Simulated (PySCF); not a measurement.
# C₂H₁₀N₃PSi: what the fields show

Input

```
{"job": {"kind": "nmr", "xc": "CAM-B3LYP", "basis": "pcSseg-1", "solvent": "acetone", "every": 1, "pop": false}, "charge": 0, "multiplicity": 1}
C      3.477841     0.027010    -0.238293
N      2.271570     0.217493     0.078206
N      1.301877    -0.581595    -0.365096
Si    -0.270092    -0.359944     0.339512
P      0.185383     1.548850     1.473719
N     -1.367912    -0.371804    -0.991193
C     -2.800200    -0.373256    -0.809327
H      4.212102     0.716018     0.136261
H      3.811394    -0.799500    -0.870555
H      1.578915    -1.376550    -0.939117
H     -0.685103    -1.501289     1.161538
H      0.075512     2.118848     0.206788
H     -1.198138     1.749313     1.472909
H     -1.101786     0.150084    -1.815078
H     -3.288331    -0.766615    -1.702001
H     -3.043897    -1.016080     0.033124
H     -3.202093     0.625413    -0.604092
```

Launched as:

```sh
OMP_NUM_THREADS=1 python ens_run.py task.json out
```

Geometry: GFN2-xTB, coordinate held.

These are results of CAM-B3LYP/pcSseg-1, SCF density, in a acetone solvent model, non-relativistic (PySCF 2.14.0), not measurements.

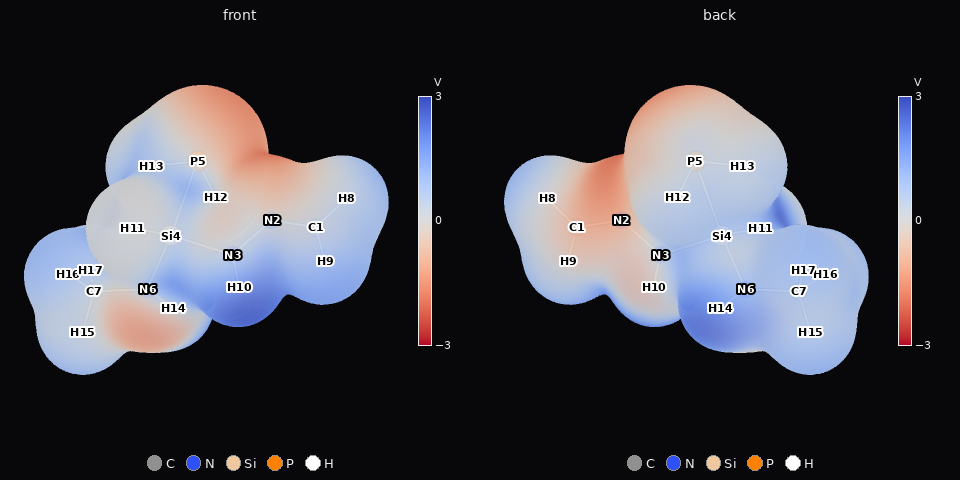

Figure 1. The electrostatic potential painted on the density surface at 0.004 e/bohr³, seen from the front and from behind; the colour scale runs from red (negative) to blue (positive).

### Describe the electrostatic potential map.

The most negative region (about −1.9 V) lies over N2, the most positive (about +2.5 V) over H10. N2 is a likely acceptor of a hydrogen bond.

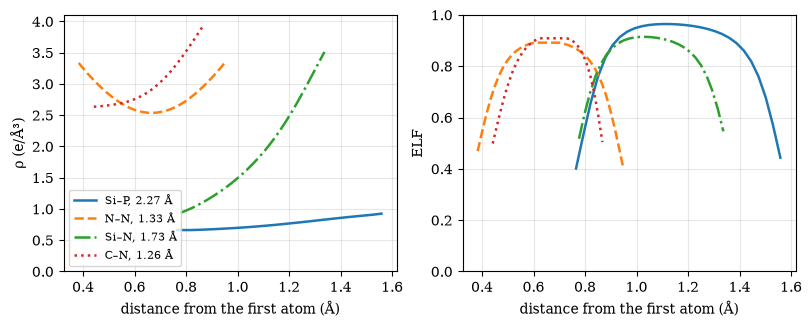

Figure 2. Electron density and electron localisation function along straight lines between neighbouring atoms. The curves leave out the atomic cores.

### What kind of bonding do the profiles show?

Si–P (2.27 Å): ρ at the midpoint is about 0.74 e/Å³, with its minimum of 0.66 e/Å³ about 0.8 Å from Si; the ELF peaks at about 0.95 between the atoms; localised, covalent bonding.
N–N (1.33 Å): ρ is about 2.5 e/Å³ halfway; the ELF peaks at about 0.90 between the atoms, as expected for localised, covalent bonding.
Si–N (1.73 Å): the density is about 1.1 e/Å³ at the midpoint; the ELF peaks at about 0.90 between the atoms, as expected for a shared but strongly polarised pair.
C–N (1.26 Å): ρ is about 2.8 e/Å³ halfway; the ELF peaks at about 0.90 between the atoms; a short, multiple covalent bond.

The CAM-B3LYP/pcSseg-1 NMR shielding run behind this (17 atoms in its input) needed 38 s on one thread of Arm Neoverse V2, with a peak memory of 0.99 GiB. The host was shared with other jobs, which can slow a run.
